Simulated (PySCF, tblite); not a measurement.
# CH₃Cl: fragmentation of the cation, part 3 of 4

tblite 0.8.0 and PySCF 2.14.0. Atoms count from 0. The steps go on from the part before.

## (24) Relaxing the molecule with GFN2-xTB

This step treats CHCl+ (doublet), labelled `[CH]=[Cl+]` (the label fixes atoms and charge, not where charge and spin sit).

What the job is given:

```
{"job": {"kind": "relax", "xc": "GFN2-xTB", "basis": "xTB"}, "charge": 1, "multiplicity": 2}
C     -0.118800    -0.014000    -0.015900
Cl     1.625300     0.116100     0.013100
H     -0.539000     0.987400    -0.150200
```

Standard output:

```text
step      E/eV     max force
  0    -176.73112    6.235
  1    -177.49604    3.324
  2    -177.44390    6.427
  3    -177.68602    1.205
  4    -177.72188    0.766
  5    -177.80808    0.840
  6    -177.82599    0.322
  7    -177.82739    0.037
  8    -177.82740    0.013
  9    -177.82741    0.005
```

Step by step: (the energy doesn't fall at every step)

```csv
step,energy from step 0 (eV),largest force (eV/Å)
0,0.0000,6.2347
1,-0.7649,3.3240
2,-0.7128,6.4268
3,-0.9549,1.2049
4,-0.9908,0.7665
5,-1.0770,0.8403
6,-1.0949,0.3222
7,-1.0963,0.0370
8,-1.0963,0.0130
9,-1.0963,0.0051
```

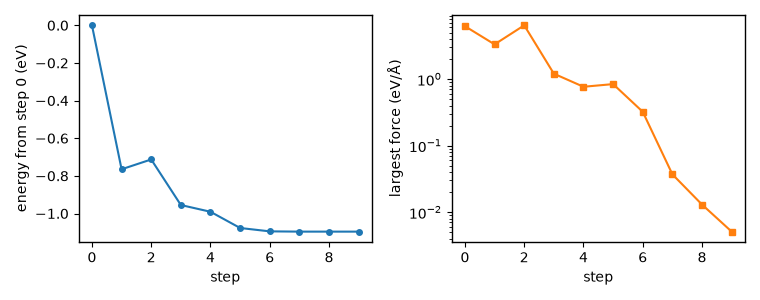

Energy and force, step by step.

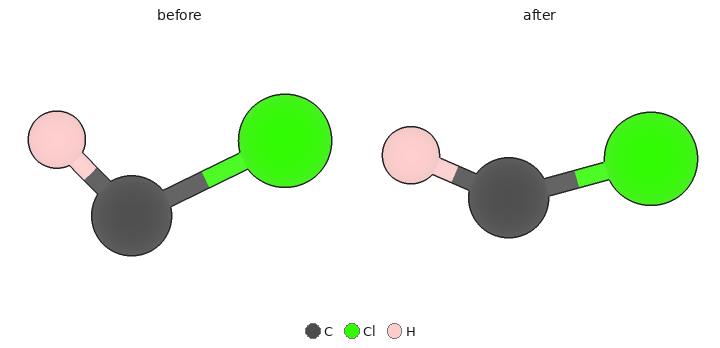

Before and after, at one scale.

Distances of close pairs at the start and the end, largest changes first:

```
  bond  before (Å)  after (Å)  change (Å)
C0–Cl1       1.749      1.512      -0.238
 C0–H2       1.094      1.093      -0.002
```

The final coordinates are the input of the step that follows.

## (25) Infrared spectrum with GFN2-xTB

What the job is given:

```
{"job": {"kind": "ir", "xc": "GFN2-xTB", "basis": "xTB"}, "charge": 1, "multiplicity": 2}
C      0.077524     0.162609    -0.032618
Cl     1.578583    -0.005964     0.026923
H     -0.688711     0.932903    -0.147376
```

Standard output:

```text
mode    cm-1     km/mol
  1     670.8    121.02
  2    1206.6      6.11
  3    2884.1    170.69
ZPE 28.480  H(298)-E 38.767  G(298)-E -31.505 kJ/mol  S 235.69 J/(mol K)
```

The strongest bands and the atoms that carry them (share of the mass-weighted mode):

```
cm⁻¹  km/mol              atoms
 671   121.0   H2 83 %, C0 15 %
1207     6.1  C0 69 %, Cl1 26 %
2884   170.7            H2 91 %
```

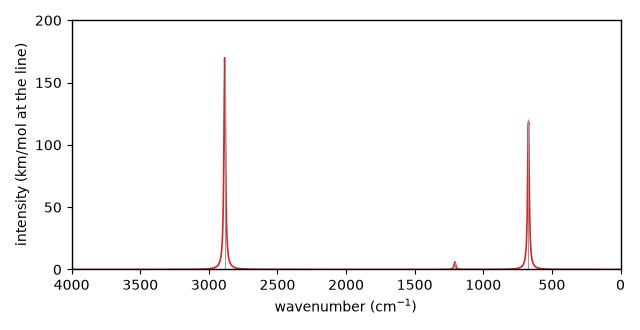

The infrared spectrum from these modes, unscaled. Lines are broadened to a width of 14 cm⁻¹ (Lorentzian).

## (26) Relaxing the molecule at PBE0-D3(BJ)/def2-SVP

This step treats CHCl+ (doublet), labelled `[CH]=[Cl+]` (the label fixes atoms and charge, not where charge and spin sit).

What the job is given:

```
{"job": {"xc": "PBE0", "basis": "def2-SVP", "d3": "d3bj", "grid": 1, "kind": "geom"}, "charge": 1, "multiplicity": 2}
C      0.077524     0.162609    -0.032618
Cl     1.578583    -0.005964     0.026923
H     -0.688711     0.932903    -0.147376
```

Standard output:

```text
step   0  E = -498.05369916  max force = 0.039033
step   1  E = -498.05632400  max force = 0.005776
step   2  E = -498.05641017  max force = 0.001582
step   3  E = -498.05641829  max force = 0.000032
optimisation converged
```

It took 1.5 s on 1 thread of Arm Neoverse V2, shared host.

Along the way:

```
step  energy from step 0 (eV)  largest force component (eV/Å)
   0                   0.0000                          2.0072
   1                  -0.0714                          0.2970
   2                  -0.0738                          0.0813
   3                  -0.0740                          0.0016
```

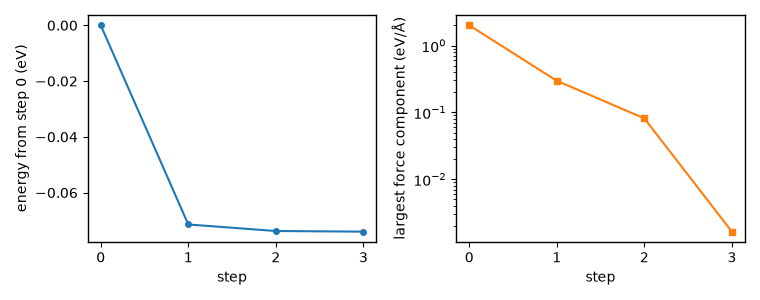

Energy and force, step by step.

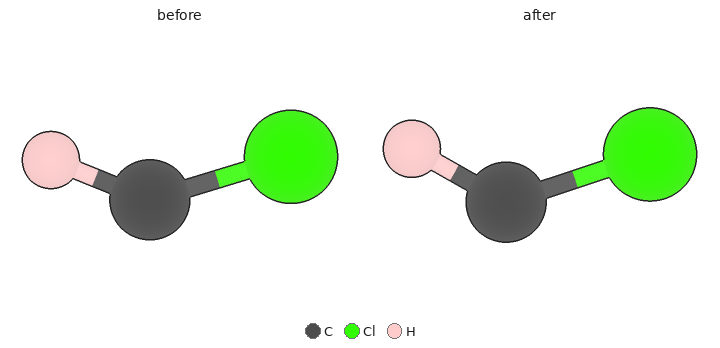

The geometry before (left) and after (right).

Distances of close pairs at the start and the end, largest changes first:

| bond | before (Å) | after (Å) | change (Å) |
| --- | --- | --- | --- |
| C0–Cl1 | 1.512 | 1.553 | +0.042 |
| C0–H2 | 1.093 | 1.110 | +0.018 |

The end geometry stands in the next job.

```
                         at the end point                  value
  point group (found at 0.08 Å tolerance)                     Cs
rotational constants (GHz, main isotopes)  883.2, 20.039, 19.595
                                     ⟨S²⟩                  0.756
```

## (27) Harmonic vibrations (CHCl+ (doublet)): PBE0-D3(BJ)/def2-SVP

What the job is given:

```
{"job": {"xc": "PBE0", "basis": "def2-SVP", "d3": "d3bj", "grid": 2, "kind": "hessian"}, "charge": 1, "multiplicity": 2}
C      0.029879     0.117434    -0.029286
Cl     1.576247    -0.017127     0.029766
H     -0.636711     0.996552    -0.154124
```

Standard output:

```text
coarse grid: 3336 points
cycle   1  E = -497.9618594218  dE =  5.967e-01  |g| = 2.516e-01  |ddm| = 1.353e+00
cycle   2  E = -497.9294114918  dE =  3.245e-02  |g| = 3.671e-01  |ddm| = 5.980e-01
cycle   3  E = -497.9997988858  dE = -7.039e-02  |g| = 9.855e-02  |ddm| = 3.727e-01
cycle   4  E = -498.0050695780  dE = -5.271e-03  |g| = 9.448e-03  |ddm| = 1.087e-01
cycle   5  E = -498.0052353054  dE = -1.657e-04  |g| = 3.591e-03  |ddm| = 2.351e-02
cycle   6  E = -498.0052673137  dE = -3.201e-05  |g| = 1.518e-03  |ddm| = 1.011e-02
cycle   7  E = -498.0052756627  dE = -8.349e-06  |g| = 6.236e-04  |ddm| = 5.665e-03
final grid: 28328 points
cycle   8  E = -498.0564099487  dE = -5.144e-06  |g| = 1.255e-03  |ddm| = 4.753e-03
cycle   9  E = -498.0564094319  dE =  5.168e-07  |g| = 1.719e-03  |ddm| = 2.812e-03
cycle  10  E = -498.0564110815  dE = -1.650e-06  |g| = 4.143e-04  |ddm| = 1.775e-03
cycle  11  E = -498.0564112135  dE = -1.320e-07  |g| = 1.155e-04  |ddm| = 5.374e-04
cycle  12  E = -498.0564112645  dE = -5.103e-08  |g| = 4.241e-05  |ddm| = 4.542e-04
cycle  13  E = -498.0564112723  dE = -7.797e-09  |g| = 1.376e-05  |ddm| = 1.976e-04
cycle  14  E = -498.0564112732  dE = -8.249e-10  |g| = 3.207e-06  |ddm| = 7.422e-05
cycle  15  E = -498.0564112732  dE = -2.660e-11  |g| = 6.668e-07  |ddm| = 1.239e-05
converged SCF energy = -498.0564112732

mode    cm-1
  1     896.9
  2    1179.8
  3    3122.2
ZPE 31.096  H(298)-E 41.203  G(298)-E -29.400 kJ/mol  S 236.80 J/(mol K)
```

Wall time 5.1 s (1 thread of Arm Neoverse V2, shared host); peak memory 0.53 GiB.

Zero-point energy 31.10 kJ/mol (xTB gave 28.48).

## (28) Harmonic vibrations (H2): PBE0-D3(BJ)/def2-SVP

What the job is given:

```
{"job": {"xc": "PBE0", "basis": "def2-SVP", "d3": "d3bj", "grid": 2, "kind": "hessian"}, "charge": 0, "multiplicity": 1}
H     -0.098584     0.061242    -0.000943
H      0.104098    -0.058706     0.722646
```

Standard output:

```text
coarse grid: 1240 points
cycle   1  E = -1.1626469602  dE = -2.302e-01  |g| = 1.976e-02  |ddm| = 7.117e-01
cycle   2  E = -1.1628353949  dE = -1.884e-04  |g| = 2.769e-03  |ddm| = 2.830e-02
cycle   3  E = -1.1628388459  dE = -3.451e-06  |g| = 2.485e-05  |ddm| = 3.142e-03
final grid: 10744 points
cycle   4  E = -1.1638690056  dE = -2.306e-06  |g| = 2.046e-04  |ddm| = 1.365e-03
cycle   5  E = -1.1638690292  dE = -2.360e-08  |g| = 3.105e-05  |ddm| = 3.528e-04
cycle   6  E = -1.1638690296  dE = -3.764e-10  |g| = 1.068e-06  |ddm| = 3.033e-05
cycle   7  E = -1.1638690296  dE = -4.634e-13  |g| = 6.746e-10  |ddm| = 1.440e-06
converged SCF energy = -1.1638690296

mode    cm-1
  1    4380.5
ZPE 26.201  H(298)-E 34.877  G(298)-E -4.111 kJ/mol  S 130.77 J/(mol K)
```

Run time: 0.16 s. Hardware: 1 thread of Arm Neoverse V2, shared host.

Zero-point energy 26.20 kJ/mol (xTB gave 22.46).

## (29) Single point (CHCl+ (doublet)): wB97X-D3(BJ)/def2-TZVP

Geometry: PBE0-D3(BJ)/def2-SVP.

What the job is given:

```
{"job": {"kind": "sp", "xc": "wB97X", "basis": "def2-TZVP", "d3": "d3bj", "grid": 2}, "charge": 1, "multiplicity": 2}
C      0.029879     0.117434    -0.029286
Cl     1.576247    -0.017127     0.029766
H     -0.636711     0.996552    -0.154124
```

Standard output:

```text
coarse grid: 3336 points
cycle   1  E = -498.3939064738  dE =  6.465e-01  |g| = 3.662e-01  |ddm| = 1.034e+00
cycle   2  E = -498.4190949422  dE = -2.519e-02  |g| = 3.728e-01  |ddm| = 5.286e-01
cycle   3  E = -498.4840292389  dE = -6.493e-02  |g| = 6.698e-02  |ddm| = 2.283e-01
cycle   4  E = -498.4857493582  dE = -1.720e-03  |g| = 1.632e-02  |ddm| = 6.310e-02
cycle   5  E = -498.4860181814  dE = -2.688e-04  |g| = 4.950e-03  |ddm| = 2.614e-02
cycle   6  E = -498.4860844962  dE = -6.631e-05  |g| = 2.319e-03  |ddm| = 1.232e-02
cycle   7  E = -498.4861047038  dE = -2.021e-05  |g| = 9.299e-04  |ddm| = 6.921e-03
cycle   8  E = -498.4861086758  dE = -3.972e-06  |g| = 4.196e-04  |ddm| = 2.862e-03
final grid: 28328 points
cycle   9  E = -498.4799878566  dE = -1.296e-05  |g| = 2.958e-03  |ddm| = 7.451e-03
cycle  10  E = -498.4799887983  dE = -9.417e-07  |g| = 1.652e-03  |ddm| = 2.034e-03
cycle  11  E = -498.4799895540  dE = -7.557e-07  |g| = 4.613e-04  |ddm| = 1.121e-03
cycle  12  E = -498.4799897318  dE = -1.778e-07  |g| = 1.860e-04  |ddm| = 3.515e-04
cycle  13  E = -498.4799898786  dE = -1.468e-07  |g| = 9.013e-05  |ddm| = 5.007e-04
cycle  14  E = -498.4799899255  dE = -4.689e-08  |g| = 3.342e-05  |ddm| = 3.610e-04
cycle  15  E = -498.4799899306  dE = -5.084e-09  |g| = 8.887e-06  |ddm| = 1.317e-04
converged SCF energy = -498.4799899306
```

Run time: 1.2 s. Hardware: 1 thread of Arm Neoverse V2, shared host.

## (30) Relaxing the molecule with GFN2-xTB

This step treats CH2+ (doublet), labelled `[CH2+]` (the label fixes atoms and charge, not where charge and spin sit).

What the job is given:

```
{"job": {"kind": "relax", "xc": "GFN2-xTB", "basis": "xTB"}, "charge": 1, "multiplicity": 2}
C     -0.118800    -0.014000    -0.015900
H     -0.503400    -0.421500     0.913700
H     -0.539000     0.987400    -0.150200
```

Standard output:

```text
step      E/eV     max force
  0     -63.89187    1.648
  1     -63.96888    1.338
  2     -64.31446    1.439
  3     -64.36303    1.225
  4     -64.52603    0.490
  5     -64.54984    0.221
  6     -64.55092    0.161
  7     -64.55190    0.056
  8     -64.55210    0.007
```

Step by step:

| step | energy from step 0 (eV) | largest force (eV/Å) |
| --- | --- | --- |
| 0 | 0.0000 | 1.6480 |
| 1 | -0.0770 | 1.3378 |
| 2 | -0.4226 | 1.4391 |
| 3 | -0.4712 | 1.2248 |
| 4 | -0.6342 | 0.4899 |
| 5 | -0.6580 | 0.2211 |
| 6 | -0.6591 | 0.1610 |
| 7 | -0.6600 | 0.0564 |
| 8 | -0.6602 | 0.0066 |

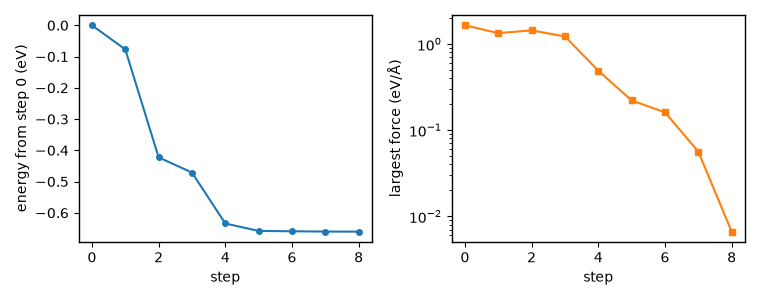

Energy and largest force along the relaxation.

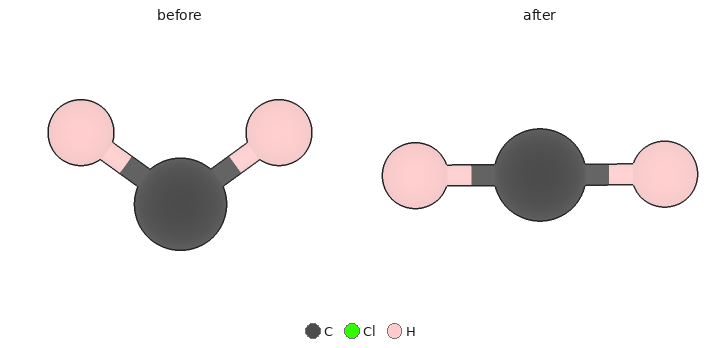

The geometry before (left) and after (right).

Distances of close pairs at the start and the end, largest changes first:

| bond | before (Å) | after (Å) | change (Å) |
| --- | --- | --- | --- |
| C0–H1 | 1.085 | 1.112 | +0.026 |
| C0–H2 | 1.094 | 1.112 | +0.018 |

The next job starts from the end point, and lists it.

## (31) Infrared spectrum with GFN2-xTB

What the job is given:

```
{"job": {"kind": "ir", "xc": "GFN2-xTB", "basis": "xTB"}, "charge": 1, "multiplicity": 2}
C     -0.386720     0.183637     0.248837
H     -0.369088    -0.699996     0.923482
H     -0.405502     1.068294    -0.424811
```

Standard output:

```text
mode    cm-1     km/mol
  1     665.1    157.69
  2     665.4    157.66
  3    2632.3      0.03
  4    2784.6    606.03
ZPE 40.358  H(298)-E 49.704  G(298)-E -4.406 kJ/mol  S 181.48 J/(mol K)
```

The strongest bands and the atoms that carry them (share of the mass-weighted mode):

```
cm⁻¹  km/mol                      atoms
 665   157.7  H1 43 %, H2 43 %, C0 14 %
 665   157.7  H1 43 %, H2 43 %, C0 14 %
2785   606.0  H1 43 %, H2 42 %, C0 14 %
```

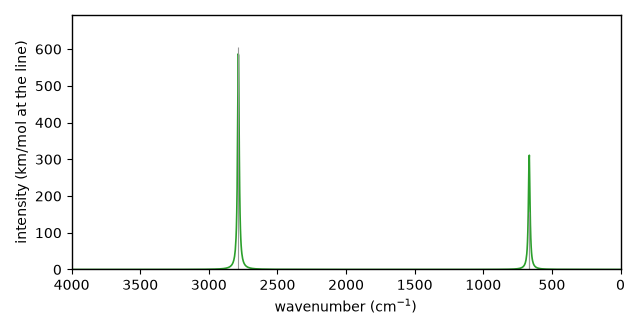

The infrared spectrum from these modes, unscaled. Lines are broadened to a width of 14 cm⁻¹ (Lorentzian).

## (32) Optimising the geometry at PBE0-D3(BJ)/def2-SVP

This step treats CH₂+ (doublet), labelled `[CH2+]` (the label fixes atoms and charge, not where charge and spin sit).

What the job is given:

```
{"job": {"xc": "PBE0", "basis": "def2-SVP", "d3": "d3bj", "grid": 1, "kind": "geom"}, "charge": 1, "multiplicity": 2}
C     -0.386720     0.183637     0.248837
H     -0.369088    -0.699996     0.923482
H     -0.405502     1.068294    -0.424811
```

Standard output:

```text
step   0  E = -38.68118615  max force = 0.003198
step   1  E = -38.68122432  max force = 0.001140
step   2  E = -38.68122778  max force = 0.000097
optimisation converged
```

It took 0.46 s on 1 thread of Arm Neoverse V2, shared host.

Step by step:

```
step  energy from step 0 (eV)  largest force component (eV/Å)
   0                   0.0000                          0.1644
   1                  -0.0010                          0.0586
   2                  -0.0011                          0.0050
```

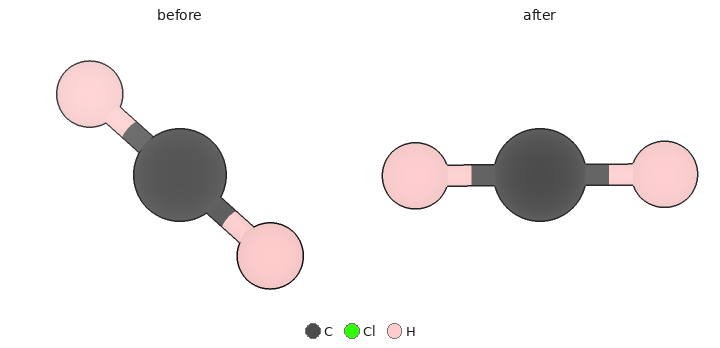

Before and after, at one scale.

Close pairs (by a distance rule), those that changed most:

```csv
bond,before (Å),after (Å),change (Å)
C0–H2,1.112,1.106,-0.006
C0–H1,1.112,1.106,-0.006
```

The final coordinates are the input of the step that follows.

```
                         at the end point         value
  point group (found at 0.08 Å tolerance)         Dinfh
rotational constants (GHz, main isotopes)  204.9, 204.9
                                     ⟨S²⟩         0.755
```

## (33) Harmonic vibrations (CH₂+ (doublet)): PBE0-D3(BJ)/def2-SVP

What the job is given:

```
{"job": {"xc": "PBE0", "basis": "def2-SVP", "d3": "d3bj", "grid": 2, "kind": "hessian"}, "charge": 1, "multiplicity": 2}
C     -0.386882     0.183901     0.249542
H     -0.457522    -0.910919     0.108927
H     -0.316892     1.278943     0.389043
```

Standard output:

```text
coarse grid: 2328 points
cycle   1  E = -38.6303432737  dE =  2.452e-01  |g| = 2.371e-01  |ddm| = 1.064e+00
cycle   2  E = -38.6638518226  dE = -3.351e-02  |g| = 1.327e-01  |ddm| = 4.357e-01
cycle   3  E = -38.6743835664  dE = -1.053e-02  |g| = 8.835e-03  |ddm| = 1.568e-01
cycle   4  E = -38.6744723871  dE = -8.882e-05  |g| = 2.207e-03  |ddm| = 1.611e-02
cycle   5  E = -38.6744793349  dE = -6.948e-06  |g| = 4.706e-04  |ddm| = 4.613e-03
final grid: 21952 points
cycle   6  E = -38.6812285924  dE = -3.624e-06  |g| = 5.743e-04  |ddm| = 3.053e-03
cycle   7  E = -38.6812287708  dE = -1.784e-07  |g| = 3.131e-04  |ddm| = 1.059e-03
cycle   8  E = -38.6812288303  dE = -5.956e-08  |g| = 3.598e-05  |ddm| = 3.545e-04
cycle   9  E = -38.6812288320  dE = -1.733e-09  |g| = 6.161e-06  |ddm| = 6.643e-05
cycle  10  E = -38.6812288321  dE = -6.084e-11  |g| = 6.200e-07  |ddm| = 1.462e-05
converged SCF energy = -38.6812288321

mode    cm-1
  1    -754.1
  2    1193.1
  3    3018.0
  4    3334.3
ZPE 49.642  H(298)-E 58.607  G(298)-E 5.036 kJ/mol  S 179.68 J/(mol K)
```

It took 1.8 s on 1 thread of Arm Neoverse V2, shared host.

Zero-point energy 49.64 kJ/mol (xTB gave 40.36). The log holds an imaginary mode, so this geometry is no minimum and the value is not that of one.

## (34) Relaxing the molecule at PBE0-D3(BJ)/def2-SVP

This step treats CH₂+ (doublet), labelled `[CH2+]` (the label fixes atoms and charge, not where charge and spin sit).

What the job is given:

```
{"job": {"xc": "PBE0", "basis": "def2-SVP", "d3": "d3bj", "grid": 1, "kind": "geom"}, "charge": 1, "multiplicity": 2}
C     -0.367447     0.180647     0.265242
H     -0.573222    -0.891448     0.015470
H     -0.432601     1.298212     0.295563
```

Standard output:

```text
step   0  E = -38.68276782  max force = 0.009075
step   1  E = -38.67025899  max force = 0.090358
step   2  E = -38.68164239  max force = 0.033362
step   3  E = -38.68394611  max force = 0.008365
step   4  E = -38.68462924  max force = 0.005399
step   5  E = -38.68535335  max force = 0.006489
step   6  E = -38.68543372  max force = 0.002997
step   7  E = -38.68545646  max force = 0.000206
step   8  E = -38.68545707  max force = 0.000053
optimisation converged
```

Run time: 1.4 s. Hardware: 1 thread of Arm Neoverse V2, shared host.

The steps of the relaxation: (the energy doesn't fall at every step)

| step | energy from step 0 (eV) | largest force component (eV/Å) |
| --- | --- | --- |
| 0 | 0.0000 | 0.4667 |
| 1 | 0.3404 | 4.6464 |
| 2 | 0.0306 | 1.7155 |
| 3 | -0.0321 | 0.4301 |
| 4 | -0.0507 | 0.2776 |
| 5 | -0.0704 | 0.3337 |
| 6 | -0.0725 | 0.1541 |
| 7 | -0.0732 | 0.0106 |
| 8 | -0.0732 | 0.0027 |

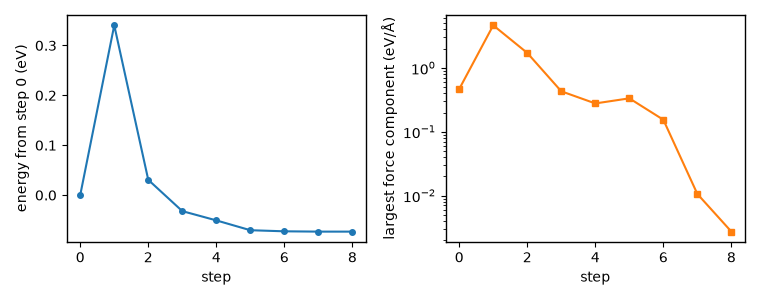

Energy and force, step by step.

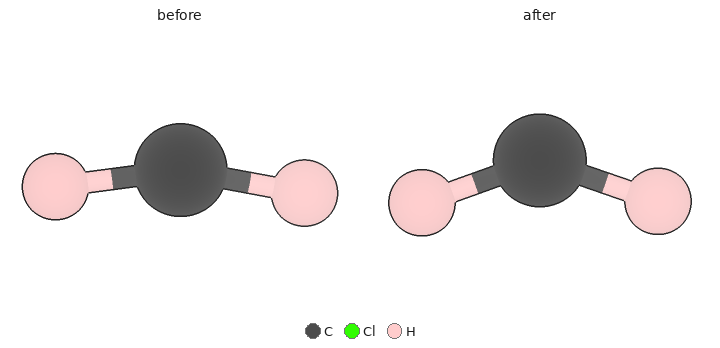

The geometry before (left) and after (right).

Close pairs (by a distance rule), those that changed most:

| bond | before (Å) | after (Å) | change (Å) |
| --- | --- | --- | --- |
| C0–H2 | 1.120 | 1.110 | -0.010 |
| C0–H1 | 1.120 | 1.110 | -0.010 |

The final coordinates are the input of the step that follows.

| at the end point | value |
| --- | --- |
| point group (found at 0.08 Å tolerance) | C2v |
| rotational constants (GHz, main isotopes) | 2146.9, 228.9, 206.9 |
| ⟨S²⟩ | 0.752 |

## (35) Harmonic vibrations (CH2+ (doublet)): PBE0-D3(BJ)/def2-SVP

What the job is given:

```
{"job": {"xc": "PBE0", "basis": "def2-SVP", "d3": "d3bj", "grid": 2, "kind": "hessian"}, "charge": 1, "multiplicity": 2}
C     -0.261694     0.172684     0.339230
H     -0.615478    -0.834107     0.034341
H     -0.496086     1.248848     0.202702
```

Standard output:

```text
coarse grid: 2328 points
cycle   1  E = -38.6303794758  dE =  2.432e-01  |g| = 2.472e-01  |ddm| = 1.054e+00
cycle   2  E = -38.6666224227  dE = -3.624e-02  |g| = 1.415e-01  |ddm| = 4.992e-01
cycle   3  E = -38.6786475251  dE = -1.203e-02  |g| = 9.257e-03  |ddm| = 1.661e-01
cycle   4  E = -38.6787374510  dE = -8.993e-05  |g| = 2.101e-03  |ddm| = 1.712e-02
cycle   5  E = -38.6787441393  dE = -6.688e-06  |g| = 6.716e-04  |ddm| = 4.276e-03
final grid: 21952 points
cycle   6  E = -38.6854574095  dE = -3.681e-06  |g| = 6.651e-04  |ddm| = 2.993e-03
cycle   7  E = -38.6854576699  dE = -2.604e-07  |g| = 3.627e-04  |ddm| = 1.211e-03
cycle   8  E = -38.6854577519  dE = -8.198e-08  |g| = 5.899e-05  |ddm| = 4.138e-04
cycle   9  E = -38.6854577576  dE = -5.702e-09  |g| = 1.344e-05  |ddm| = 1.325e-04
cycle  10  E = -38.6854577579  dE = -3.706e-10  |g| = 4.130e-06  |ddm| = 3.558e-05
cycle  11  E = -38.6854577581  dE = -1.126e-10  |g| = 3.002e-06  |ddm| = 1.917e-05
cycle  12  E = -38.6854577582  dE = -1.935e-10  |g| = 1.168e-06  |ddm| = 5.455e-05
cycle  13  E = -38.6854577583  dE = -3.023e-11  |g| = 2.689e-07  |ddm| = 2.840e-05
converged SCF energy = -38.6854577583

mode    cm-1
  1     913.6
  2    3019.1
  3    3275.6
ZPE 43.116  H(298)-E 53.166  G(298)-E -4.035 kJ/mol  S 191.85 J/(mol K)
```

Wall time 1.8 s (1 thread of Arm Neoverse V2, shared host).

Zero-point energy 43.12 kJ/mol (xTB gave 40.36).

[end of part 3 of 4]
